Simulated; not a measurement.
# C2H7BO: energies of removing a hydrogen in Python

Wanted for C2H7BO: energies of removing a hydrogen. SMILES: BCOC.

Computed with an electronic-structure code through its Python package. Level of theory: MP2/STO-3G.

## (1) The structure

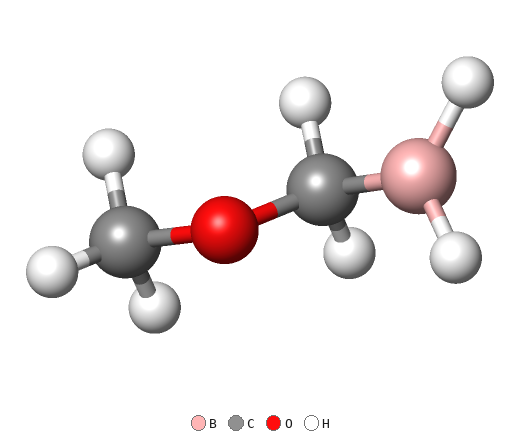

The structure that the script starts from, seen from a chosen angle (boron pink, carbon grey, oxygen red, hydrogen white).

No structure file is read: the coordinates are typed or built in the script.

## (2) Script

c2h7bo_bde.py reads:

```python
"""X-H bond energies of C2H7BO without relaxation."""

import dft as az
from ase import Atoms

BASIS_SET = "STO-3G"
LEVEL = "MP2"


def energy_of(molecule, charge=0, unpaired=0):
    calc = molecule.calculation().basis(gaussian=BASIS_SET).correlation(LEVEL).scf(lower_state_search="off")
    if charge:
        calc = calc.charge(charge)
    if unpaired:
        calc = calc.spin("collinear", total=unpaired)
    report = calc.run().report
    if report["published_state_doubts"]:
        print("  doubts:", report["published_state_doubts"])
    return report["free_energy_ev"]

def without(molecule, index):
    rest = az.Crystal.molecule()
    for i, site in enumerate(molecule.cartesian_sites):
        if i != index:
            rest = rest.atom(site.symbol, site.position_ang)
    return rest

atoms = Atoms(["B", "C", "O", "C", "H", "H", "H", "H", "H", "H", "H"], positions=[
    (-1.3668, 1.3034, -0.4262),
    (-0.5915, 0.1382, 0.1733),
    (0.6458, 0.0998, -0.4583),
    (1.4943, -0.9648, 0.0856),
    (-1.6558, 1.3657, -1.6117),
    (-1.7956, 2.2387, 0.2582),
    (-0.4653, 0.3132, 1.2741),
    (-1.1215, -0.7769, -0.0253),
    (1.5944, -0.8277, 1.2234),
    (2.4157, -0.9973, -0.3807),
    (0.9117, -1.9494, -0.0918),
])
molecule = az.Crystal.molecule_from_ase(atoms)

whole = energy_of(molecule, 0)
hydrogen = energy_of(az.Crystal.molecule().atom("H", (0, 0, 0)), 0, 1)
print(f"E(molecule) = {whole:.5f} eV, E(H) = {hydrogen:.5f} eV")
for index in [5, 7, 10]:
    radical = energy_of(without(molecule, index), 0, 1)
    print(f"H{index}: homolysis {(radical + hydrogen - whole):.3f} eV")
```

## (3) The calls as engine input

The engine receives this input (first run):

```yaml
crystal:
  periodic: [false, false, false]
  atoms:
    - { symbol: B, position_ang: [-1.3668, 1.3034, -0.4262] }
    - { symbol: C, position_ang: [-0.5915, 0.1382, 0.1733] }
    - { symbol: O, position_ang: [0.6458, 0.0998, -0.4583] }
    - { symbol: C, position_ang: [1.4943, -0.9648, 0.0856] }
    - { symbol: H, position_ang: [-1.6558, 1.3657, -1.6117] }
    - { symbol: H, position_ang: [-1.7956, 2.2387, 0.2582] }
    - { symbol: H, position_ang: [-0.4653, 0.3132, 1.2741] }
    - { symbol: H, position_ang: [-1.1215, -0.7769, -0.0253] }
    - { symbol: H, position_ang: [1.5944, -0.8277, 1.2234] }
    - { symbol: H, position_ang: [2.4157, -0.9973, -0.3807] }
    - { symbol: H, position_ang: [0.9117, -1.9494, -0.0918] }
basis:
  gaussian:
    orbitals: STO-3G
correlation:
  method: mp2
scf:
  lower_state_search: "off"
```

## (4) The run

Run with:

```bash
$ python c2h7bo_bde.py
```

Output:

```text
E(molecule) = -4822.32871 eV, E(H) = -12.69634 eV
H5: homolysis 5.474 eV
H7: homolysis 4.539 eV
H10: homolysis 5.007 eV
```

Run time: 1.1 s. Hardware: 1 thread of Arm Neoverse V1, shared host; peak memory 0.15 GiB.

## (5) Inputs of later runs

The engine's inputs for some of the other runs:

Run 3, against run 1:

```diff
@@ -9 +8,0 @@
-    - { symbol: H, position_ang: [-1.7956, 2.2387, 0.2582] }
@@ -17,0 +17,3 @@
+magnetization:
+  spin_polarized: true
+  initial_magnetization: 1.0
```

Run 4, against run 1:

```diff
@@ -11 +10,0 @@
-    - { symbol: H, position_ang: [-1.1215, -0.7769, -0.0253] }
@@ -17,0 +17,3 @@
+magnetization:
+  spin_polarized: true
+  initial_magnetization: 1.0
```

Run 5, against run 1:

```diff
@@ -14 +13,0 @@
-    - { symbol: H, position_ang: [0.9117, -1.9494, -0.0918] }
@@ -17,0 +17,3 @@
+magnetization:
+  spin_polarized: true
+  initial_magnetization: 1.0
```

## (6) What the script built

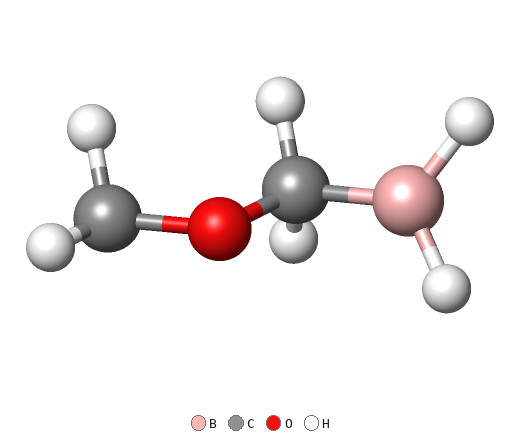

The system of run 5 as the script built it (10 atoms; boron pink, carbon grey, oxygen red, hydrogen white).

## (7) Run by run

One row for each of the 5 runs:

| run | system | unpaired or total moment | energy (eV) | <S²> | iterations in all | CPU time (s) |
| --- | --- | --- | --- | --- | --- | --- |
| 1 | C2H7BO | not set | -4822.3287 | 0.00 | 11 | 0.14 |
| 2 | H | 1 | -12.6963 | 0.75 | 2 | 0.01 |
| 3 | C2H6BO | 1 | -4804.1581 | 0.75 | 12 | 0.15 |
| 4 | C2H6BO | 1 | -4805.0933 | 0.76 | 13 | 0.15 |
| 5 | C2H6BO | 1 | -4804.6251 | 0.76 | 13 | 0.15 |

Totals carry meaning only in balanced differences at one level of theory.

## (8) Summary of results

| quantity | value |
| --- | --- |
| weakest bond to hydrogen among those tried (homolysis) | H7 (counted from 0), 4.539 eV |
| runs compared | 5 |

In words: Atoms are numbered as in the script, from 0. The fragments aren't relaxed and zero-point energy is left out, so these aren't bond dissociation enthalpies. All 5 runs converged, in 2 to 13 cycles. The geometry is a force-field or estimated start, not a minimum of this method, and the basis set is short of its limit. All parts are taken at fixed geometry, without zero-point energy.
